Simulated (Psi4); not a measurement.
**Single-point calculation, with input and output: C$_{3}$H$_{5}$Ga (part 1 of 2)**

System: C$_{3}$H$_{5}$Ga.
Method: MP2/def2-SVP, UHF (Psi4 1.11).

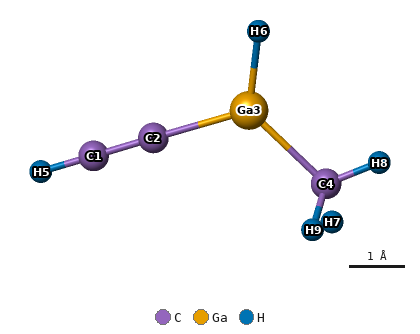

Figure 1. The structure as given in the input (ball-and-stick view, seen at an oblique angle; atoms are numbered from 1 in the order of the input). Sticks mark near contacts. Bond lengths as drawn: C–C 1.21 Å, C–Ga 1.93 to 1.96 Å, C–H 1.07 to 1.09 Å and Ga–H 1.56 Å.

## Input file (c3h5ga.py)
```python
import psi4

psi4.set_memory('1600 MB')
psi4.set_num_threads(1)
psi4.core.set_output_file('output.dat', False)

mol = psi4.geometry("""
0 1
C      1.94822638     2.91118735    -3.76294549
C      0.91133365     2.77588296    -1.72978915
Ga    -0.75389301     2.52265965     1.49502848
C     -2.84185140    -0.47009961     2.10484310
H      2.86474355     3.03647619    -5.55327202
H     -0.33097230     4.73722970     3.40705337
H     -0.85302237    -3.54739388     1.47795480
H     -3.59604110    -0.53397235     4.02026950
H     -4.41958375    -0.49088660     0.76994056
units bohr
symmetry c1
""")

psi4.set_options({
    'basis': 'def2-SVP',
    'reference': 'uhf',
    'guess_mix': True,
    'num_frozen_docc': 12,
})

psi4.set_options({'reference': 'uhf', 'stability_analysis': 'follow', 'max_attempts': 5})
psi4.energy('scf')
psi4.set_options({'stability_analysis': 'none', 'guess': 'read', 'guess_mix': False})

e_tot = psi4.energy('mp2', molecule=mol)
print(f'mp2 energy: {e_tot:.10f} Eh')
```

Machine: 1 thread of Intel Xeon @ 2.90GHz (Ice Lake), 32 GiB of memory available, shared host.

Run as:
```bash
python c3h5ga.py
```

## What the program printed
```
=> Loading Basis Set <=

    Name: DEF2-SVP
    Role: ORBITAL
    Keyword: BASIS

         ---------------------------------------------------------
                                   SCF
                              UHF Reference
                        1 Threads,   1525 MiB Core
         ---------------------------------------------------------

  ==> Geometry <==

    Molecular point group: c1
    Full point group: C1

    Geometry (in Bohr), charge = 0, multiplicity = 1:

       Center              X                  Y                   Z               Mass
    ------------   -----------------  -----------------  -----------------  -----------------
         C            2.476891049647     0.731343100223    -4.368096036357    12.000000000000
         C            1.439998319647     0.596038710223    -2.334939696357    12.000000000000
         GA          -0.225228340353     0.342815400223     0.889877933643    68.925573500000
         C           -2.313186730353    -2.649943859777     1.499692553643    12.000000000000
         H            3.393408219647     0.856631940223    -6.158422566357     1.007825032230
         H            0.197692369647     2.557385450223     2.801902823643     1.007825032230
         H           -0.324357700353    -5.727238129777     0.872804253643     1.007825032230
         H           -3.067376430353    -2.713816599777     3.415118953643     1.007825032230
         H           -3.890919080353    -2.670730849777     0.164790013643     1.007825032230

  Running in c1 symmetry.

  Rotational constants: A =      0.40274  B =      0.09169  C =      0.07671 [cm^-1]
  Rotational constants: A =  12073.91566  B =   2748.70335  C =   2299.83862 [MHz]
  Nuclear repulsion =  212.127498191432892

  Charge       = 0
  Multiplicity = 1
  Electrons    = 54
  Nalpha       = 27
  Nbeta        = 27

  ==> Algorithm <==

  SCF Algorithm Type is DF.
  DIIS enabled.
  MOM disabled.
  Fractional occupation disabled.
  Guess Type is SAD.
  Energy threshold   = 1.00e-06
  Density threshold  = 1.00e-06
  Integral threshold = 1.00e-12

  ==> Primary Basis <==

  Basis Set: DEF2-SVP
    Blend: DEF2-SVP
    Number of shells: 45
    Number of basis functions: 99
    Number of Cartesian functions: 105
    Spherical Harmonics?: true
    Max angular momentum: 2

   => Loading Basis Set <=

    Name: (DEF2-SVP AUX)
    Role: JKFIT
    Keyword: DF_BASIS_SCF

  ==> Integral Setup <==

  DFHelper Memory: AOs need 0.046 GiB; user supplied 1.118 GiB.
  SCF_SUBTYPE=INCORE selected. In-core MEM_DF algorithm will be used.
  Using in-core AOs.

  ==> MemDFJK: Density-Fitted J/K Matrices <==

    J tasked:                   Yes
    K tasked:                   Yes
    wK tasked:                   No
    Memory [MiB]:              1144
    Algorithm:                 Core
    Schwarz Cutoff:           1E-12
    Mask sparsity (%):       4.2853
    Fitting Condition:        1E-10

   => Auxiliary Basis Set <=

  Basis Set: (DEF2-SVP AUX)
    Blend: DEF2-UNIVERSAL-JKFIT
    Number of shells: 165
    Number of basis functions: 581
    Number of Cartesian functions: 738
    Spherical Harmonics?: true
    Max angular momentum: 5

  Minimum eigenvalue in the overlap matrix is 8.1050967827E-04.
  Reciprocal condition number of the overlap matrix is 1.6768713570E-04.
    Using symmetric orthogonalization.

  ==> Pre-Iterations <==

  SCF Guess: Superposition of Atomic Densities via on-the-fly atomic UHF (no occupation information).

   -------------------------
    Irrep   Nso     Nmo
   -------------------------
     A         99      99
   -------------------------
    Total      99      99
   -------------------------

  ==> Iterations <==

                           Total Energy        Delta E     RMS |[F,P]|

   @DF-UHF iter SAD: -2034.00130081186762   -2.03400e+03   0.00000e+00
  Mixing beta HOMO/LUMO orbitals (27,28)
   @DF-UHF iter   1: -2037.60480787275264   -3.60351e+00   2.33575e-02 ADIIS/DIIS
   @DF-UHF iter   2: -2035.33592145716284    2.26889e+00   4.07107e-02 ADIIS/DIIS
   @DF-UHF iter   3: -2036.22002192123909   -8.84100e-01   2.79552e-02 ADIIS/DIIS
   @DF-UHF iter   4: -2039.16362899845444   -2.94361e+00   3.37962e-03 ADIIS/DIIS
   @DF-UHF iter   5: -2039.20621293199065   -4.25839e-02   1.88213e-03 ADIIS/DIIS
   @DF-UHF iter   6: -2039.22508375142070   -1.88708e-02   3.52087e-04 ADIIS/DIIS
   @DF-UHF iter   7: -2039.22630380307783   -1.22005e-03   1.54813e-04 ADIIS/DIIS
   @DF-UHF iter   8: -2039.22686423869527   -5.60436e-04   1.21952e-04 ADIIS/DIIS
   @DF-UHF iter   9: -2039.22724113926597   -3.76901e-04   1.29209e-04 ADIIS/DIIS
   @DF-UHF iter  10: -2039.22649084902878    7.50290e-04   1.02763e-04 ADIIS/DIIS
   @DF-UHF iter  11: -2039.22573092561743    7.59923e-04   4.48064e-05 DIIS
   @DF-UHF iter  12: -2039.22574636337072   -1.54378e-05   2.38889e-05 DIIS
   @DF-UHF iter  13: -2039.22576371295781   -1.73496e-05   8.47700e-06 DIIS
   @DF-UHF iter  14: -2039.22576551319025   -1.80023e-06   3.54627e-06 DIIS
   @DF-UHF iter  15: -2039.22576590922495   -3.96035e-07   1.71709e-06 DIIS
   @DF-UHF iter  16: -2039.22576597909119   -6.98662e-08   9.78898e-07 DIIS
  Energy and wave function converged.

    Negative totally symmetric eigenvalue detected: -0.098910
    Wavefunction unstable!
    Lowest UHF->UHF stability eigenvalues:
       A -0.098910

    Rotating orbitals by 0.5 * pi / 2 radians along unstable eigenvector.
    Running SCF again with the rotated orbitals.
   @DF-UHF iter  17: -2038.98053163832606   -2.03898e+03   3.02285e-03 ADIIS/DIIS
   @DF-UHF iter  18: -2039.19463245610450   -2.14101e-01   1.42951e-03 ADIIS/DIIS
   @DF-UHF iter  19: -2039.23352994953780   -3.88975e-02   6.30412e-04 ADIIS/DIIS
   @DF-UHF iter  20: -2039.24185879270749   -8.32884e-03   2.55926e-04 ADIIS/DIIS
   @DF-UHF iter  21: -2039.24386400867616   -2.00522e-03   1.28386e-04 ADIIS/DIIS
   @DF-UHF iter  22: -2039.24434718870793   -4.83180e-04   7.08259e-05 DIIS
   @DF-UHF iter  23: -2039.24445839931650   -1.11211e-04   2.48254e-05 DIIS
   @DF-UHF iter  24: -2039.24447486604822   -1.64667e-05   1.04984e-05 DIIS
   @DF-UHF iter  25: -2039.24447651110268   -1.64505e-06   5.24847e-06 DIIS
   @DF-UHF iter  26: -2039.24447699006964   -4.78967e-07   2.51153e-06 DIIS
   @DF-UHF iter  27: -2039.24447714807297   -1.58003e-07   1.04727e-06 DIIS
   @DF-UHF iter  28: -2039.24447717821909   -3.01461e-08   6.34804e-07 DIIS
    Wavefunction stable under totally symmetric rotations.
    Lowest totally symmetric eigenvalue: 0.018888
    Lowest UHF->UHF stability eigenvalues:
       A 0.018888

    Stability analysis over.

  ==> Post-Iterations <==

   @Spin Contamination Metric:   6.077711388E-01
   @S^2 Expected:                0.000000000E+00
   @S^2 Observed:                6.077711388E-01
   @S   Expected:                0.000000000E+00
   @S   Observed:                0.000000000E+00

    Orbital Energies [Eh]
    ---------------------

    Alpha Occupied:

       1A   -378.791697     2A    -48.161211     3A    -42.503712
       4A    -42.499921     5A    -42.499560     6A    -11.261692
       7A    -11.236256     8A    -11.211636     9A     -6.401071
      10A     -4.500729    11A     -4.493728    12A     -4.492147
      13A     -1.212245    14A     -1.208016    15A     -1.206215
      16A     -1.204233    17A     -1.202178    18A     -0.996742
      19A     -0.918416    20A     -0.723944    21A     -0.619472
      22A     -0.573338    23A     -0.476906    24A     -0.465779
      25A     -0.410572    26A     -0.395323    27A     -0.384466

    Alpha Virtual:

      28A      0.051081    29A      0.099374    30A      0.158538
      31A      0.163530    32A      0.190030    33A      0.212868
      34A      0.218803    35A      0.238655    36A      0.243946
      37A      0.266531    38A      0.307555    39A      0.422049
      40A      0.441441    41A      0.448395    42A      0.493808
      43A      0.522035    44A      0.586622    45A      0.625685
      46A      0.634767    47A      0.685685    48A      0.718967
      49A      0.738676    50A      0.744808    51A      0.759468
      52A      0.791411    53A      0.839047    54A      0.850059
      55A      0.892883    56A      0.907115    57A      0.922100
      58A      0.958759    59A      0.974636    60A      0.997498
      61A      1.129018    62A      1.162383    63A      1.295014
      64A      1.472982    65A      1.534363    66A      1.573188
      67A      1.608930    68A      1.657564    69A      1.725057
      70A      1.743420    71A      1.808379    72A      1.825134
      73A      1.841377    74A      1.872190    75A      1.918744
      76A      1.969726    77A      2.049145    78A      2.119030
      79A      2.127501    80A      2.178178    81A      2.199386
      82A      2.237423    83A      2.253046    84A      2.277073
      85A      2.335160    86A      2.365780    87A      2.435825
      88A      2.452429    89A      2.505316    90A      2.521765
      91A      2.677826    92A      2.712445    93A      2.810676
      94A      3.056497    95A      3.075138    96A      3.106783
      97A      3.126546    98A      3.273826    99A      4.058165

    Beta Occupied:

       1A   -378.791766     2A    -48.161128     3A    -42.503537
       4A    -42.499830     5A    -42.499424     6A    -11.242226
       7A    -11.236061     8A    -11.211991     9A     -6.401018
      10A     -4.500303    11A     -4.493373    12A     -4.492233
      13A     -1.212057    14A     -1.207343    15A     -1.205637
      16A     -1.203713    17A     -1.201236    18A     -0.996618
      19A     -0.858079    20A     -0.723787    21A     -0.617375
      22A     -0.560440    23A     -0.473239    24A     -0.470921
      25A     -0.428448    26A     -0.396552    27A     -0.384833

    Beta Virtual:

      28A      0.035661    29A      0.116594    30A      0.162041
      31A      0.163818    32A      0.199278    33A      0.213040
      34A      0.222124    35A      0.242345    36A      0.255524
      37A      0.272533    38A      0.304693    39A      0.423046
      40A      0.445357    41A      0.449655    42A      0.499975
      43A      0.517469    44A      0.586924    45A      0.605157
      46A      0.633687    47A      0.683536    48A      0.692257
      49A      0.740212    50A      0.746263    51A      0.763728
      52A      0.794440    53A      0.849952    54A      0.864191
      55A      0.908310    56A      0.919504    57A      0.923195
      58A      0.966365    59A      0.981090    60A      1.005265
      61A      1.133428    62A      1.165361    63A      1.296112
      64A      1.474377    65A      1.546433    66A      1.569565
      67A      1.608841    68A      1.643789    69A      1.668592
      70A      1.675426    71A      1.808302    72A      1.813426
      73A      1.825859    74A      1.870561    75A      1.913295
      76A      1.966180    77A      2.048223    78A      2.115574
      79A      2.125989    80A      2.169193    81A      2.211902
      82A      2.248662    83A      2.256677    84A      2.283881
      85A      2.336757    86A      2.381354    87A      2.447109
      88A      2.454364    89A      2.511940    90A      2.544810
      91A      2.692894    92A      2.723048    93A      2.813072
      94A      3.056550    95A      3.075439    96A      3.109263
      97A      3.134717    98A      3.285760    99A      4.058157

    Final Occupation by Irrep:
              A
    DOCC [    27 ]
    SOCC [     0 ]
    NA   [    27 ]
    NB   [    27 ]

  @DF-UHF Final Energy: -2039.24447717821909

   => Energetics <=

    Nuclear Repulsion Energy =            212.1274981914328919
    One-Electron Energy =               -3262.7195207427021160
    Two-Electron Energy =                1011.3475453730500249
    Total Energy =                      -2039.2444771782190855

  UHF NO Occupations:
  HONO-2 :   25  A 1.9992352
  HONO-1 :   26  A 1.9982771
  HONO-0 :   27  A 1.6312961
  LUNO+0 :   28  A 0.3687039
  LUNO+1 :   29  A 0.0017229
  LUNO+2 :   30  A 0.0007648
  LUNO+3 :   31  A 0.0005668

Computation Completed

Properties will be evaluated at   0.000000,   0.000000,   0.000000 [a0]

Properties computed using the SCF density matrix

 Multipole Moments:

 ------------------------------------------------------------------------------------
     Multipole            Electronic (a.u.)      Nuclear  (a.u.)        Total (a.u.)
 ------------------------------------------------------------------------------------

 L = 1.  Multiply by 2.5417464519 to convert [e a0] to [Debye]
 Dipole X            :          0.7774187           -1.0514153           -0.2739966
 Dipole Y            :          5.1134595           -5.0058631            0.1075964
 Dipole Z            :          2.5646934           -2.5376497            0.0270437
 Magnitude           :                                                    0.2956053

 ------------------------------------------------------------------------------------

	total time  =          5 seconds =       0.08 minutes

    SCF Algorithm Type (re)set to DF.

   => Loading Basis Set <=

    Name: DEF2-SVP
    Role: ORBITAL
    Keyword: BASIS
```

Timing: the Psi4 run behind this (9 atoms in its input) took 8.1 s of wall time on one thread of Intel Xeon Platinum 8375C (Ice Lake). The machine was shared, so the time is rough.
